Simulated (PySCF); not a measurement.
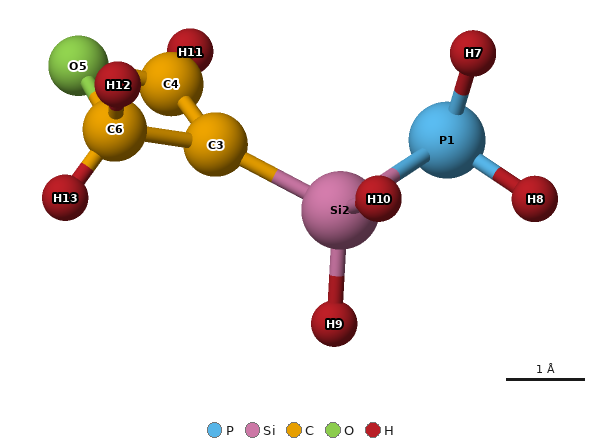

Fig. 1: The structure (ball-and-stick view, seen at a tilt; atoms are numbered from 1 in the order of the input). Bond lengths as drawn: C–C 1.35 to 1.52 Å, C–H 1.09 to 1.10 Å, C–O 1.36 to 1.45 Å, C–Si 1.84 Å, H–P 1.43 Å, H–Si 1.50 Å and P–Si 2.27 Å.

# Two runs on C3H7OPSi

System: C3H7OPSi, SMILES P[SiH2]C1=COC1.
Method of the first run: GIAO PBE0/6-31G* NMR shielding, non-relativistic, gas phase (PySCF 2.14.0).

The geometry comes from this level: PBE0-D3(BJ)/def2-SVP. Text and figures count atoms from 1; the logs count them from 0 in places.

## Input, the first run
```
{"job": {"kind": "nmr", "xc": "PBE0", "basis": "6-31G*", "pop": true}, "charge": 0, "multiplicity": 1}
P      2.534440     0.627404    -0.570275
Si     0.979116    -0.855079     0.148724
C     -0.653603    -0.053481    -0.141499
C     -1.105766     1.003728    -0.854154
O     -2.428094     0.954245    -0.547811
C     -2.104909    -0.205873     0.266186
H      2.533342     1.373821     0.647778
H      3.645161    -0.185661    -0.187168
H      1.156442    -2.109867    -0.650067
H      1.127522    -1.225330     1.591851
H     -0.709088     1.773408    -1.523101
H     -2.350678    -0.018311     1.322786
H     -2.636786    -1.095803    -0.104156
```

The first line tells a small driver script what to run in PySCF; the rest is the geometry in Å.

Command:
```bash
OMP_NUM_THREADS=1 python <driver script> task.json out
```

Hardware: 1 CPU thread, shared host.

## Output (the first run)
```
coarse grid: 11936 points
cycle   1  E = -824.0228023114  dE =  7.217e-01  |g| = 5.260e-01  |ddm| = 3.393e+00
cycle   2  E = -823.9601497490  dE =  6.265e-02  |g| = 7.843e-01  |ddm| = 1.050e+00
cycle   3  E = -824.0804130930  dE = -1.203e-01  |g| = 1.114e-01  |ddm| = 6.295e-01
cycle   4  E = -824.0825443462  dE = -2.131e-03  |g| = 5.435e-02  |ddm| = 1.412e-01
cycle   5  E = -824.0832399068  dE = -6.956e-04  |g| = 1.438e-02  |ddm| = 5.570e-02
cycle   6  E = -824.0832938574  dE = -5.395e-05  |g| = 3.942e-03  |ddm| = 1.872e-02
cycle   7  E = -824.0832980504  dE = -4.193e-06  |g| = 5.191e-04  |ddm| = 4.699e-03
final grid: 106288 points
cycle   8  E = -824.0158727818  dE = -5.270e-06  |g| = 9.844e-03  |ddm| = 2.156e-02
cycle   9  E = -824.0158379478  dE =  3.483e-05  |g| = 1.657e-02  |ddm| = 1.939e-02
cycle  10  E = -824.0158931326  dE = -5.518e-05  |g| = 2.011e-03  |ddm| = 1.226e-02
cycle  11  E = -824.0158941887  dE = -1.056e-06  |g| = 2.605e-04  |ddm| = 2.115e-03
cycle  12  E = -824.0158942043  dE = -1.567e-08  |g| = 1.055e-04  |ddm| = 3.546e-04
cycle  13  E = -824.0158942072  dE = -2.834e-09  |g| = 1.787e-05  |ddm| = 1.138e-04
cycle  14  E = -824.0158942073  dE = -8.072e-11  |g| = 6.158e-06  |ddm| = 2.677e-05
converged SCF energy = -824.0158942073

GIAO shielding tensors (ppm)
atom      isotropic    diamagn.    paramagn.     s11        s22        s33       span
  0 P      627.552     966.901    -339.350    567.034    599.980    715.641    148.607
  1 Si     458.590     883.107    -424.518    430.011    459.406    486.352     56.341
  2 C       93.472     247.628    -154.156     22.316     93.804    164.297    141.981
  3 C       32.048     255.673    -223.625    -56.344     48.485    104.003    160.347
  4 O      152.705     400.792    -248.087     39.874    127.678    290.562    250.688
  5 C      115.829     250.205    -134.376     88.299    101.866    157.323     69.024
  6 H       30.181      30.070       0.111     25.110     27.600     37.831     12.720
  7 H       30.363      28.778       1.585     25.543     27.013     38.533     12.990
  8 H       27.164      29.266      -2.102     23.707     25.398     32.387      8.680
  9 H       27.059      29.805      -2.746     23.655     25.480     32.041      8.385
 10 H       24.835      29.312      -4.476     22.466     25.214     26.826      4.360
 11 H       26.910      28.952      -2.042     24.087     26.899     29.744      5.656
 12 H       26.859      28.446      -1.588     23.974     26.880     29.722      5.749
```

The second run used a changed input.

## The two runs side by side

```csv
quantity,the first run,the second run
outcome,converged,converged
total energy (hartree),−824.015894,−824.154229
HOMO (eV),−6.61,−6.85
LUMO (eV),0.01,−0.29
dipole moment (D),1.28,0.99
shielding of P1 (ppm),627.6,588.7
shielding of Si2 (ppm),458.6,399.4
shielding of C3 (ppm),93.5,74.9
shielding of C4 (ppm),32.0,10.8
shielding of O5 (ppm),152.7,133.5
shielding of C6 (ppm),115.8,102.1
shielding of H10 (ppm),27.1,26.4
SCF iterations,14,14
basis functions,106,240
wall time (shared host),13 s,40 s
```

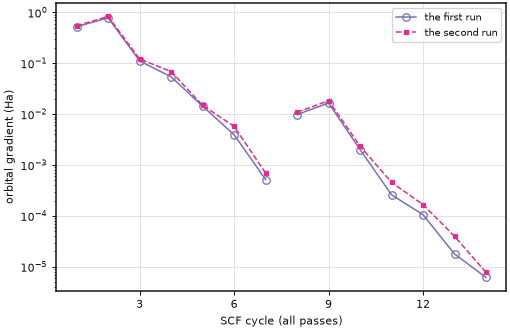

Fig. 2: Convergence of the two runs: orbital gradient against the SCF cycle. A break in a curve parts two SCF passes (coarse and final grid). The first run takes 14 cycles in all, and the second run takes 14.

Which change of the input explains these differences?

The change (lines with − go, lines with + come):
```diff
-"basis": "6-31G*"
+"basis": "def2-TZVP"
```

The total energy of the second run is 86.8 kcal/mol lower, which measures the change of settings and not a stability. The HOMO goes from −6.61 to −6.85 eV. The LUMO goes from 0.01 to −0.29 eV. The dipole moment goes from 1.28 to 0.99 D. Of all shieldings, the largest change is that of Si2, by −59.2 ppm. The number of SCF iterations is the same. The basis functions go from 106 to 240.

## Output (the second run)
```
coarse grid: 11936 points
cycle   1  E = -824.1018980367  dE =  6.966e-01  |g| = 5.484e-01  |ddm| = 2.776e+00
cycle   2  E = -824.0305627478  dE =  7.134e-02  |g| = 8.352e-01  |ddm| = 1.131e+00
cycle   3  E = -824.1575859062  dE = -1.270e-01  |g| = 1.216e-01  |ddm| = 7.636e-01
cycle   4  E = -824.1595063248  dE = -1.920e-03  |g| = 6.908e-02  |ddm| = 1.190e-01
cycle   5  E = -824.1606087190  dE = -1.102e-03  |g| = 1.491e-02  |ddm| = 5.100e-02
cycle   6  E = -824.1606571252  dE = -4.841e-05  |g| = 5.761e-03  |ddm| = 1.374e-02
cycle   7  E = -824.1606654533  dE = -8.328e-06  |g| = 6.974e-04  |ddm| = 4.664e-03
final grid: 106288 points
cycle   8  E = -824.1542073704  dE = -3.055e-05  |g| = 1.095e-02  |ddm| = 4.278e-02
cycle   9  E = -824.1541665494  dE =  4.082e-05  |g| = 1.841e-02  |ddm| = 1.704e-02
cycle  10  E = -824.1542281335  dE = -6.158e-05  |g| = 2.358e-03  |ddm| = 1.181e-02
cycle  11  E = -824.1542293749  dE = -1.241e-06  |g| = 4.556e-04  |ddm| = 2.020e-03
cycle  12  E = -824.1542294163  dE = -4.141e-08  |g| = 1.669e-04  |ddm| = 3.641e-04
cycle  13  E = -824.1542294231  dE = -6.812e-09  |g| = 3.967e-05  |ddm| = 1.527e-04
cycle  14  E = -824.1542294235  dE = -3.668e-10  |g| = 7.738e-06  |ddm| = 3.268e-05
converged SCF energy = -824.1542294235

GIAO shielding tensors (ppm)
atom      isotropic    diamagn.    paramagn.     s11        s22        s33       span
  0 P      588.740     966.884    -378.144    519.818    566.825    679.577    159.758
  1 Si     399.384     876.826    -477.442    370.284    394.580    433.287     63.003
  2 C       74.902     243.274    -168.372     -7.572     75.459    156.817    164.389
  3 C       10.787     258.242    -247.456    -86.992     28.581     90.770    177.762
  4 O      133.453     391.684    -258.231      8.617    107.042    284.699    276.082
  5 C      102.087     250.276    -148.188     74.599     85.494    146.169     71.570
  6 H       29.688      29.542       0.146     24.986     27.101     36.978     11.992
  7 H       29.716      28.240       1.476     25.071     26.545     37.531     12.459
  8 H       26.528      29.396      -2.868     23.235     24.894     31.456      8.221
  9 H       26.360      29.876      -3.516     23.083     24.882     31.116      8.033
 10 H       24.146      30.589      -6.443     21.947     23.888     26.603      4.656
 11 H       26.335      30.014      -3.679     24.199     26.064     28.741      4.542
 12 H       26.288      29.529      -3.240     24.107     26.074     28.684      4.577
```

Hardware used for the timed runs behind this: one thread of Arm Neoverse V1. The machines were shared with other jobs.
